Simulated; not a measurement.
# Molecular dynamics of C3H8OSi (part 1 of 3)

The run: molecular dynamics of C3H8OSi. Method and program: RKS LDA/def2-SVP.

It belongs to a series of runs on one base structure; here: dynamics from the highest image of the converged band.

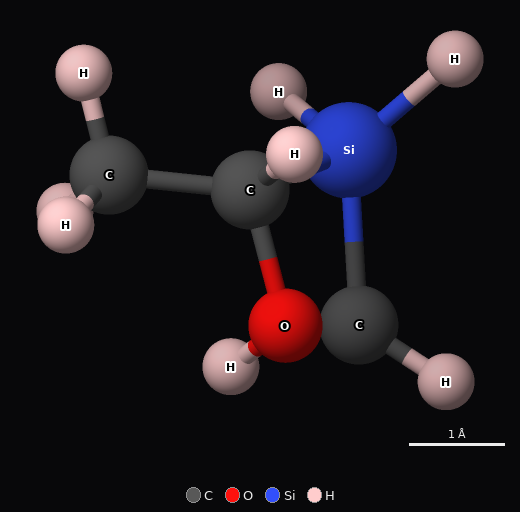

Fig. 1: The starting structure (ball-and-stick view, seen at a tilt).

Summary

| quantity | value |
| --- | --- |
| outcome | finished |
| mean temperature over the second half | 1090 K |
| trajectory | 200 steps, 100 fs |
| ensemble | nve |
| temperature in the input | 100.0 K |
| time step | 0.5 fs |
| potential energy (last step) | −13079.1289 eV |
| mean-field energy (last step) | −13079.1289 eV |
| largest force (length of the vector) (last step) | 6.475 eV/Å |
| hardware | 2 threads of Intel Xeon (Sapphire Rapids), 16 GiB of memory available, shared host |
| wall time | 3.2 min (CPU time 6.2 min) |
| peak memory | 0.16 GiB |

Notes

So short a trajectory is not equilibrated.

Input file
```yaml
crystal:
  periodic: [false, false, false]
  atoms:
    - { symbol: C, position_ang: [-1.485312, 0.770144, 0.180513] }
    - { symbol: C, position_ang: [-0.401119, -0.21505, 0.483589] }
    - { symbol: O, position_ang: [-0.310895, -1.238165, -0.583662] }
    - { symbol: C, position_ang: [1.25835, -0.889885, -1.102042] }
    - { symbol: Si, position_ang: [1.466327, 0.236577, 0.345714] }
    - { symbol: H, position_ang: [-1.575734, 1.501618, 1.011984] }
    - { symbol: H, position_ang: [-1.254375, 1.351446, -0.740265] }
    - { symbol: H, position_ang: [-2.475134, 0.276205, 0.053781] }
    - { symbol: H, position_ang: [-0.628299, -0.801697, 1.399558] }
    - { symbol: H, position_ang: [-0.304979, -0.73074, -1.475946] }
    - { symbol: H, position_ang: [1.746059, -1.876046, -1.238015] }
    - { symbol: H, position_ang: [2.190529, -0.098321, 1.639762] }
    - { symbol: H, position_ang: [1.794882, 1.679111, 0.039832] }
basis:
  gaussian: { orbitals: def2-SVP }
hamiltonian:
  xc: lda
md:
  timestep: 0.5
  n_steps: 200
  ensemble: nve
  temperature: 100.0
  initial_velocities: maxwell_boltzmann
  seed: 11649
```

Launch command:
```bash
dft run input.yaml --threads 2 --pin off --max-ram 3072MiB --backend cpu --events-out ev --progress --plain --runs-dir out
```

The program's output
```
Engine: dft, x86_64-unknown-linux-gnu
Functional definition: SPW92
  exchange = slater_x
  correlation = pw_c
1277 factors; their error is unknown
mean field evaluation 1: about -13067.5144 eV, gradient 6.4e1 eV
mean field evaluation 2: about -13044.5368 eV, gradient 1.0e2 eV
mean field evaluation 4: about -13078.1740 eV, gradient 1.0e1 eV
mean field evaluation 8: about -13078.3987 eV, gradient 3.5e-1 eV
mean field evaluation 16: about -13078.3292 eV, gradient 1.2e-3 eV
mean field -13078.32924306 eV, -480.6197348725 hartree, gradient 5.2e-5 eV, S^2 0.000000; 0 other end points of the search recorded, 0 dependent functions left out
the calculation of the forces begins
reference -13078.32927820 eV, -480.6197361637 hartree; 24, 24 occupied and 90, 90 virtual orbitals, 1277 factors
md step     0: t =     0.00 fs  T =   100.0 K  F+E_penalty+E_count = -13078.32924306 eV  E_kin = 0.142186 eV  conserved = -13078.18705706 eV  (31 SCF iters)
these checks for a lower state are left out or cut short: starts, cluster_reference, orbital_swaps, neighbouring_geometries, increment
1277 factors; their error is unknown
mean field -13078.32464708 eV, -480.6195659734 hartree, gradient 2.3e-5 eV, S^2 0.000000; 0 other end points of the search recorded, 0 dependent functions left out
the calculation of the forces begins
reference -13078.32468221 eV, -480.6195672645 hartree; 24, 24 occupied and 90, 90 virtual orbitals, 1277 factors
md step     1: t =     0.50 fs  T =    96.8 K  F+E_penalty+E_count = -13078.32464708 eV  E_kin = 0.137663 eV  conserved = -13078.18698422 eV  (32 SCF iters)
[... from here on the SCF iterations and repeated set-up lines of each step are left out, up to the last step ...]
md step     2: t =     1.00 fs  T =    88.5 K  F+E_penalty+E_count = -13078.31258649 eV  E_kin = 0.125806 eV  conserved = -13078.18678026 eV  (32 SCF iters)
md step     3: t =     1.50 fs  T =    77.2 K  F+E_penalty+E_count = -13078.29628033 eV  E_kin = 0.109775 eV  conserved = -13078.18650524 eV  (32 SCF iters)
md step     4: t =     2.00 fs  T =    66.0 K  F+E_penalty+E_count = -13078.28004646 eV  E_kin = 0.093799 eV  conserved = -13078.18624740 eV  (32 SCF iters)
md step     5: t =     2.50 fs  T =    57.5 K  F+E_penalty+E_count = -13078.26791966 eV  E_kin = 0.081827 eV  conserved = -13078.18609310 eV  (32 SCF iters)
md step     6: t =     3.00 fs  T =    53.6 K  F+E_penalty+E_count = -13078.26231647 eV  E_kin = 0.076225 eV  conserved = -13078.18609138 eV  (32 SCF iters)
md step     7: t =     3.50 fs  T =    54.2 K  F+E_penalty+E_count = -13078.26327544 eV  E_kin = 0.077042 eV  conserved = -13078.18623351 eV  (32 SCF iters)
md step     8: t =     4.00 fs  T =    57.8 K  F+E_penalty+E_count = -13078.26858525 eV  E_kin = 0.082126 eV  conserved = -13078.18645952 eV  (32 SCF iters)
md step     9: t =     4.50 fs  T =    61.9 K  F+E_penalty+E_count = -13078.27470915 eV  E_kin = 0.088023 eV  conserved = -13078.18668576 eV  (32 SCF iters)
md step    10: t =     5.00 fs  T =    64.2 K  F+E_penalty+E_count = -13078.27808305 eV  E_kin = 0.091244 eV  conserved = -13078.18683867 eV  (32 SCF iters)
md step    11: t =     5.50 fs  T =    62.9 K  F+E_penalty+E_count = -13078.27628381 eV  E_kin = 0.089410 eV  conserved = -13078.18687356 eV  (32 SCF iters)
md step    12: t =     6.00 fs  T =    57.6 K  F+E_penalty+E_count = -13078.26874122 eV  E_kin = 0.081958 eV  conserved = -13078.18678335 eV  (32 SCF iters)
md step    13: t =     6.50 fs  T =    49.4 K  F+E_penalty+E_count = -13078.25686828 eV  E_kin = 0.070274 eV  conserved = -13078.18659422 eV  (32 SCF iters)
md step    14: t =     7.00 fs  T =    40.3 K  F+E_penalty+E_count = -13078.24364479 eV  E_kin = 0.057284 eV  conserved = -13078.18636094 eV  (32 SCF iters)
md step    15: t =     7.50 fs  T =    32.8 K  F+E_penalty+E_count = -13078.23274830 eV  E_kin = 0.046595 eV  conserved = -13078.18615365 eV  (33 SCF iters)
md step    16: t =     8.00 fs  T =    29.1 K  F+E_penalty+E_count = -13078.22742809 eV  E_kin = 0.041386 eV  conserved = -13078.18604244 eV  (33 SCF iters)
md step    17: t =     8.50 fs  T =    30.5 K  F+E_penalty+E_count = -13078.22941729 eV  E_kin = 0.043347 eV  conserved = -13078.18607023 eV  (25 SCF iters)
md step    18: t =     9.00 fs  T =    36.6 K  F+E_penalty+E_count = -13078.23827268 eV  E_kin = 0.052039 eV  conserved = -13078.18623412 eV  (33 SCF iters)
md step    19: t =     9.50 fs  T =    45.7 K  F+E_penalty+E_count = -13078.25142710 eV  E_kin = 0.064943 eV  conserved = -13078.18648379 eV  (31 SCF iters)
md step    20: t =    10.00 fs  T =    55.0 K  F+E_penalty+E_count = -13078.26497649 eV  E_kin = 0.078237 eV  conserved = -13078.18673943 eV  (32 SCF iters)
md step    21: t =    10.50 fs  T =    61.9 K  F+E_penalty+E_count = -13078.27492487 eV  E_kin = 0.088005 eV  conserved = -13078.18692003 eV  (32 SCF iters)
md step    22: t =    11.00 fs  T =    64.3 K  F+E_penalty+E_count = -13078.27845349 eV  E_kin = 0.091484 eV  conserved = -13078.18696911 eV  (32 SCF iters)
md step    23: t =    11.50 fs  T =    61.8 K  F+E_penalty+E_count = -13078.27480875 eV  E_kin = 0.087939 eV  conserved = -13078.18687013 eV  (32 SCF iters)
md step    24: t =    12.00 fs  T =    55.5 K  F+E_penalty+E_count = -13078.26554958 eV  E_kin = 0.078895 eV  conserved = -13078.18665503 eV  (32 SCF iters)
md step    25: t =    12.50 fs  T =    47.6 K  F+E_penalty+E_count = -13078.25405204 eV  E_kin = 0.067658 eV  conserved = -13078.18639450 eV  (32 SCF iters)
md step    26: t =    13.00 fs  T =    40.9 K  F+E_penalty+E_count = -13078.24439127 eV  E_kin = 0.058212 eV  conserved = -13078.18617918 eV  (32 SCF iters)
md step    27: t =    13.50 fs  T =    37.9 K  F+E_penalty+E_count = -13078.23993154 eV  E_kin = 0.053846 eV  conserved = -13078.18608516 eV  (32 SCF iters)
md step    28: t =    14.00 fs  T =    39.4 K  F+E_penalty+E_count = -13078.24214653 eV  E_kin = 0.056003 eV  conserved = -13078.18614327 eV  (32 SCF iters)
md step    29: t =    14.50 fs  T =    44.9 K  F+E_penalty+E_count = -13078.25014462 eV  E_kin = 0.063820 eV  conserved = -13078.18632503 eV  (32 SCF iters)
md step    30: t =    15.00 fs  T =    52.4 K  F+E_penalty+E_count = -13078.26108445 eV  E_kin = 0.074523 eV  conserved = -13078.18656167 eV  (32 SCF iters)
md step    31: t =    15.50 fs  T =    59.4 K  F+E_penalty+E_count = -13078.27123874 eV  E_kin = 0.084466 eV  conserved = -13078.18677298 eV  (32 SCF iters)
md step    32: t =    16.00 fs  T =    63.5 K  F+E_penalty+E_count = -13078.27724389 eV  E_kin = 0.090346 eV  conserved = -13078.18689746 eV  (32 SCF iters)
md step    33: t =    16.50 fs  T =    63.4 K  F+E_penalty+E_count = -13078.27708958 eV  E_kin = 0.090186 eV  conserved = -13078.18690352 eV  (32 SCF iters)
md step    34: t =    17.00 fs  T =    59.0 K  F+E_penalty+E_count = -13078.27063168 eV  E_kin = 0.083838 eV  conserved = -13078.18679346 eV  (32 SCF iters)
md step    35: t =    17.50 fs  T =    51.3 K  F+E_penalty+E_count = -13078.25958460 eV  E_kin = 0.072989 eV  conserved = -13078.18659531 eV  (32 SCF iters)
md step    36: t =    18.00 fs  T =    42.7 K  F+E_penalty+E_count = -13078.24706722 eV  E_kin = 0.060707 eV  conserved = -13078.18636023 eV  (32 SCF iters)
md step    37: t =    18.50 fs  T =    35.6 K  F+E_penalty+E_count = -13078.23678295 eV  E_kin = 0.050630 eV  conserved = -13078.18615332 eV  (32 SCF iters)
md step    38: t =    19.00 fs  T =    32.3 K  F+E_penalty+E_count = -13078.23198448 eV  E_kin = 0.045947 eV  conserved = -13078.18603780 eV  (32 SCF iters)
md step    39: t =    19.50 fs  T =    34.1 K  F+E_penalty+E_count = -13078.23447904 eV  E_kin = 0.048425 eV  conserved = -13078.18605385 eV  (31 SCF iters)
md step    40: t =    20.00 fs  T =    40.7 K  F+E_penalty+E_count = -13078.24400940 eV  E_kin = 0.057810 eV  conserved = -13078.18619981 eV  (33 SCF iters)
md step    41: t =    20.50 fs  T =    50.5 K  F+E_penalty+E_count = -13078.25828513 eV  E_kin = 0.071855 eV  conserved = -13078.18642981 eV  (33 SCF iters)
md step    42: t =    21.00 fs  T =    61.2 K  F+E_penalty+E_count = -13078.27369752 eV  E_kin = 0.087027 eV  conserved = -13078.18667013 eV  (34 SCF iters)
md step    43: t =    21.50 fs  T =    70.1 K  F+E_penalty+E_count = -13078.28646747 eV  E_kin = 0.099621 eV  conserved = -13078.18684602 eV  (32 SCF iters)
md step    44: t =    22.00 fs  T =    75.2 K  F+E_penalty+E_count = -13078.29381468 eV  E_kin = 0.106908 eV  conserved = -13078.18690626 eV  (32 SCF iters)
md step    45: t =    22.50 fs  T =    75.9 K  F+E_penalty+E_count = -13078.29476625 eV  E_kin = 0.107929 eV  conserved = -13078.18683684 eV  (32 SCF iters)
md step    46: t =    23.00 fs  T =    72.9 K  F+E_penalty+E_count = -13078.29038391 eV  E_kin = 0.103721 eV  conserved = -13078.18666338 eV  (32 SCF iters)
md step    47: t =    23.50 fs  T =    68.2 K  F+E_penalty+E_count = -13078.28337171 eV  E_kin = 0.096931 eV  conserved = -13078.18644047 eV  (32 SCF iters)
md step    48: t =    24.00 fs  T =    64.0 K  F+E_penalty+E_count = -13078.27720770 eV  E_kin = 0.090970 eV  conserved = -13078.18623796 eV  (32 SCF iters)
md step    49: t =    24.50 fs  T =    62.6 K  F+E_penalty+E_count = -13078.27506077 eV  E_kin = 0.088945 eV  conserved = -13078.18611567 eV  (32 SCF iters)
md step    50: t =    25.00 fs  T =    65.2 K  F+E_penalty+E_count = -13078.27885439 eV  E_kin = 0.092751 eV  conserved = -13078.18610379 eV  (32 SCF iters)
md step    51: t =    25.50 fs  T =    72.2 K  F+E_penalty+E_count = -13078.28878777 eV  E_kin = 0.102595 eV  conserved = -13078.18619317 eV  (32 SCF iters)
md step    52: t =    26.00 fs  T =    82.4 K  F+E_penalty+E_count = -13078.30346477 eV  E_kin = 0.117124 eV  conserved = -13078.18634088 eV  (32 SCF iters)
md step    53: t =    26.50 fs  T =    94.3 K  F+E_penalty+E_count = -13078.32054901 eV  E_kin = 0.134063 eV  conserved = -13078.18648623 eV  (32 SCF iters)
md step    54: t =    27.00 fs  T =   106.3 K  F+E_penalty+E_count = -13078.33769658 eV  E_kin = 0.151124 eV  conserved = -13078.18657273 eV  (31 SCF iters)
md step    55: t =    27.50 fs  T =   117.4 K  F+E_penalty+E_count = -13078.35346044 eV  E_kin = 0.166902 eV  conserved = -13078.18655877 eV  (31 SCF iters)
md step    56: t =    28.00 fs  T =   127.7 K  F+E_penalty+E_count = -13078.36794964 eV  E_kin = 0.181522 eV  conserved = -13078.18642751 eV  (31 SCF iters)
md step    57: t =    28.50 fs  T =   138.5 K  F+E_penalty+E_count = -13078.38310462 eV  E_kin = 0.196915 eV  conserved = -13078.18618918 eV  (31 SCF iters)
md step    58: t =    29.00 fs  T =   152.4 K  F+E_penalty+E_count = -13078.40254020 eV  E_kin = 0.216659 eV  conserved = -13078.18588165 eV  (32 SCF iters)
md step    59: t =    29.50 fs  T =   172.6 K  F+E_penalty+E_count = -13078.43096478 eV  E_kin = 0.245403 eV  conserved = -13078.18556201 eV  (31 SCF iters)
md step    60: t =    30.00 fs  T =   202.6 K  F+E_penalty+E_count = -13078.47329553 eV  E_kin = 0.288000 eV  conserved = -13078.18529523 eV  (32 SCF iters)
md step    61: t =    30.50 fs  T =   245.1 K  F+E_penalty+E_count = -13078.53369482 eV  E_kin = 0.348562 eV  conserved = -13078.18513297 eV  (32 SCF iters)
md step    62: t =    31.00 fs  T =   302.2 K  F+E_penalty+E_count = -13078.61482891 eV  E_kin = 0.429727 eV  conserved = -13078.18510212 eV  (32 SCF iters)
md step    63: t =    31.50 fs  T =   374.4 K  F+E_penalty+E_count = -13078.71753076 eV  E_kin = 0.532322 eV  conserved = -13078.18520881 eV  (32 SCF iters)
md step    64: t =    32.00 fs  T =   460.9 K  F+E_penalty+E_count = -13078.84080984 eV  E_kin = 0.655357 eV  conserved = -13078.18545313 eV  (32 SCF iters)
md step    65: t =    32.50 fs  T =   560.0 K  F+E_penalty+E_count = -13078.98200005 eV  E_kin = 0.796179 eV  conserved = -13078.18582075 eV  (32 SCF iters)
md step    66: t =    33.00 fs  T =   668.7 K  F+E_penalty+E_count = -13079.13709676 eV  E_kin = 0.950858 eV  conserved = -13078.18623896 eV  (32 SCF iters)
md step    67: t =    33.50 fs  T =   784.4 K  F+E_penalty+E_count = -13079.30182853 eV  E_kin = 1.115303 eV  conserved = -13078.18652508 eV  (31 SCF iters)
md step    68: t =    34.00 fs  T =   905.5 K  F+E_penalty+E_count = -13079.47401015 eV  E_kin = 1.287560 eV  conserved = -13078.18644999 eV  (31 SCF iters)
md step    69: t =    34.50 fs  T =  1034.0 K  F+E_penalty+E_count = -13079.65616216 eV  E_kin = 1.470139 eV  conserved = -13078.18602354 eV  (31 SCF iters)
md step    70: t =    35.00 fs  T =  1173.7 K  F+E_penalty+E_count = -13079.85470252 eV  E_kin = 1.668902 eV  conserved = -13078.18580056 eV  (30 SCF iters)
md step    71: t =    35.50 fs  T =  1326.2 K  F+E_penalty+E_count = -13080.07236066 eV  E_kin = 1.885742 eV  conserved = -13078.18661900 eV  (30 SCF iters)
md step    72: t =    36.00 fs  T =  1483.4 K  F+E_penalty+E_count = -13080.29787104 eV  E_kin = 2.109180 eV  conserved = -13078.18869079 eV  (30 SCF iters)
md step    73: t =    36.50 fs  T =  1626.7 K  F+E_penalty+E_count = -13080.50414261 eV  E_kin = 2.312967 eV  conserved = -13078.19117597 eV  (31 SCF iters)
md step    74: t =    37.00 fs  T =  1734.7 K  F+E_penalty+E_count = -13080.65948130 eV  E_kin = 2.466555 eV  conserved = -13078.19292594 eV  (31 SCF iters)
md step    75: t =    37.50 fs  T =  1792.7 K  F+E_penalty+E_count = -13080.74233499 eV  E_kin = 2.548921 eV  conserved = -13078.19341392 eV  (31 SCF iters)
md step    76: t =    38.00 fs  T =  1797.1 K  F+E_penalty+E_count = -13080.74803872 eV  E_kin = 2.555208 eV  conserved = -13078.19283110 eV  (31 SCF iters)
md step    77: t =    38.50 fs  T =  1754.4 K  F+E_penalty+E_count = -13080.68615508 eV  E_kin = 2.494491 eV  conserved = -13078.19166419 eV  (31 SCF iters)
md step    78: t =    39.00 fs  T =  1676.4 K  F+E_penalty+E_count = -13080.57387660 eV  E_kin = 2.383538 eV  conserved = -13078.19033847 eV  (31 SCF iters)
md step    79: t =    39.50 fs  T =  1576.2 K  F+E_penalty+E_count = -13080.43023949 eV  E_kin = 2.241129 eV  conserved = -13078.18911029 eV  (31 SCF iters)
md step    80: t =    40.00 fs  T =  1466.1 K  F+E_penalty+E_count = -13080.27263522 eV  E_kin = 2.084537 eV  conserved = -13078.18809814 eV  (31 SCF iters)
md step    81: t =    40.50 fs  T =  1355.9 K  F+E_penalty+E_count = -13080.11519186 eV  E_kin = 1.927845 eV  conserved = -13078.18734735 eV  (31 SCF iters)
md step    82: t =    41.00 fs  T =  1252.8 K  F+E_penalty+E_count = -13079.96814780 eV  E_kin = 1.781275 eV  conserved = -13078.18687261 eV  (31 SCF iters)
md step    83: t =    41.50 fs  T =  1161.2 K  F+E_penalty+E_count = -13079.83767488 eV  E_kin = 1.651015 eV  conserved = -13078.18665963 eV  (32 SCF iters)
md step    84: t =    42.00 fs  T =  1082.7 K  F+E_penalty+E_count = -13079.72610716 eV  E_kin = 1.539446 eV  conserved = -13078.18666118 eV  (32 SCF iters)
md step    85: t =    42.50 fs  T =  1016.9 K  F+E_penalty+E_count = -13079.63265756 eV  E_kin = 1.445855 eV  conserved = -13078.18680301 eV  (32 SCF iters)
md step    86: t =    43.00 fs  T =   961.8 K  F+E_penalty+E_count = -13079.55456839 eV  E_kin = 1.367574 eV  conserved = -13078.18699430 eV  (32 SCF iters)
md step    87: t =    43.50 fs  T =   915.2 K  F+E_penalty+E_count = -13079.48849940 eV  E_kin = 1.301349 eV  conserved = -13078.18715082 eV  (33 SCF iters)
md step    88: t =    44.00 fs  T =   875.4 K  F+E_penalty+E_count = -13079.43183691 eV  E_kin = 1.244625 eV  conserved = -13078.18721162 eV  (33 SCF iters)
md step    89: t =    44.50 fs  T =   841.5 K  F+E_penalty+E_count = -13079.38364056 eV  E_kin = 1.196491 eV  conserved = -13078.18714977 eV  (32 SCF iters)
md step    90: t =    45.00 fs  T =   814.5 K  F+E_penalty+E_count = -13079.34504471 eV  E_kin = 1.158068 eV  conserved = -13078.18697628 eV  (32 SCF iters)
md step    91: t =    45.50 fs  T =   796.4 K  F+E_penalty+E_count = -13079.31905859 eV  E_kin = 1.132322 eV  conserved = -13078.18673707 eV  (32 SCF iters)
md step    92: t =    46.00 fs  T =   790.0 K  F+E_penalty+E_count = -13079.30982582 eV  E_kin = 1.123322 eV  conserved = -13078.18650352 eV  (32 SCF iters)
md step    93: t =    46.50 fs  T =   798.3 K  F+E_penalty+E_count = -13079.32149544 eV  E_kin = 1.135129 eV  conserved = -13078.18636667 eV  (32 SCF iters)
md step    94: t =    47.00 fs  T =   823.1 K  F+E_penalty+E_count = -13079.35683373 eV  E_kin = 1.170391 eV  conserved = -13078.18644226 eV  (31 SCF iters)
md step    95: t =    47.50 fs  T =   864.1 K  F+E_penalty+E_count = -13079.41552025 eV  E_kin = 1.228616 eV  conserved = -13078.18690428 eV  (31 SCF iters)
md step    96: t =    48.00 fs  T =   916.9 K  F+E_penalty+E_count = -13079.49172224 eV  E_kin = 1.303687 eV  conserved = -13078.18803535 eV  (31 SCF iters)
md step    97: t =    48.50 fs  T =   970.7 K  F+E_penalty+E_count = -13079.57045661 eV  E_kin = 1.380263 eV  conserved = -13078.19019382 eV  (31 SCF iters)
md step    98: t =    49.00 fs  T =  1005.8 K  F+E_penalty+E_count = -13079.62355529 eV  E_kin = 1.430061 eV  conserved = -13078.19349427 eV  (31 SCF iters)
md step    99: t =    49.50 fs  T =   994.2 K  F+E_penalty+E_count = -13079.61047985 eV  E_kin = 1.413594 eV  conserved = -13078.19688625 eV  (31 SCF iters)
md step   100: t =    50.00 fs  T =   914.3 K  F+E_penalty+E_count = -13079.49705609 eV  E_kin = 1.300072 eV  conserved = -13078.19698370 eV  (31 SCF iters)
md step   101: t =    50.50 fs  T =   784.3 K  F+E_penalty+E_count = -13079.30478628 eV  E_kin = 1.115213 eV  conserved = -13078.18957353 eV  (31 SCF iters)
md step   102: t =    51.00 fs  T =   691.1 K  F+E_penalty+E_count = -13079.16025988 eV  E_kin = 0.982632 eV  conserved = -13078.17762811 eV  (31 SCF iters)
md step   103: t =    51.50 fs  T =   747.1 K  F+E_penalty+E_count = -13079.23719451 eV  E_kin = 1.062230 eV  conserved = -13078.17496499 eV  (31 SCF iters)
```
